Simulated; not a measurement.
```sh
dft run in.yaml --threads 2 --pin off --events-out ev --progress --plain --max-ram 4352MiB
```

```yaml
crystal:
  periodic: [false, false, false]
  atoms:
    - {symbol: N, position_ang: [0.636645, 0.831645, -0.801915]}
    - {symbol: C, position_ang: [0.506212, 1.796272, -1.508884]}
    - {symbol: C, position_ang: [0.760912, -0.094807, 0.073147]}
    - {symbol: Si, position_ang: [-0.709493, -0.809560, 0.949147]}
    - {symbol: H, position_ang: [0.352225, 1.707353, -2.583018]}
    - {symbol: H, position_ang: [1.777990, -0.426451, 0.269441]}
    - {symbol: H, position_ang: [-1.919461, -0.092591, 0.474488]}
    - {symbol: H, position_ang: [-0.842025, -2.263713, 0.662159]}
    - {symbol: H, position_ang: [-0.570039, -0.655163, 2.422340]}
basis:
  gaussian: {orbitals: def2-TZVPP}
hamiltonian: {xc: {name: B3LYP}, dispersion: d4}
```

What structure does this define?

The molecule is C₂H₅NSi. The point group is C1. Coordination: 1 N linear; 1 C bent; 1 C trigonal planar; 1 Si tetrahedral.

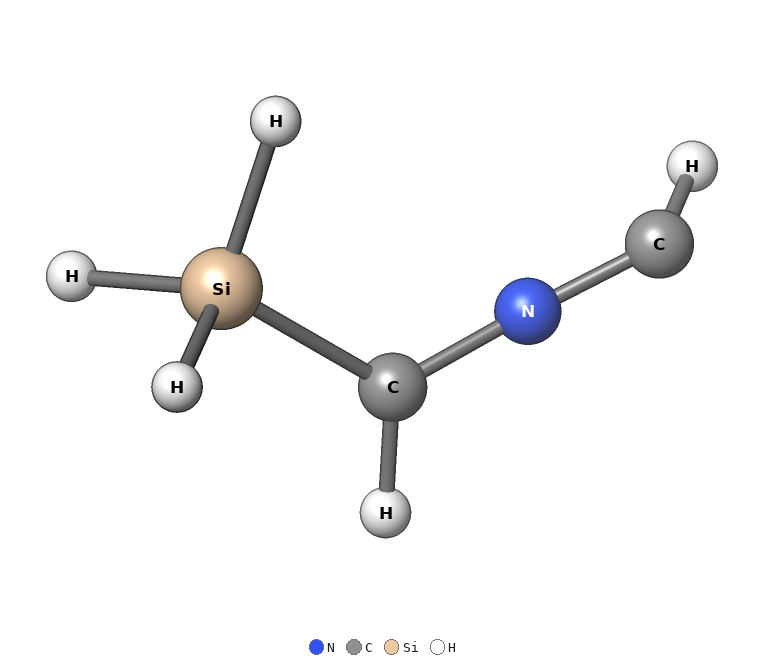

Cost: the B3LYP-D4/def2-TZVPP run behind this (9 atoms in its input) needed 4.1 s on 2 threads of Intel Xeon Platinum 8175M. The host was shared, and the program was a development build.
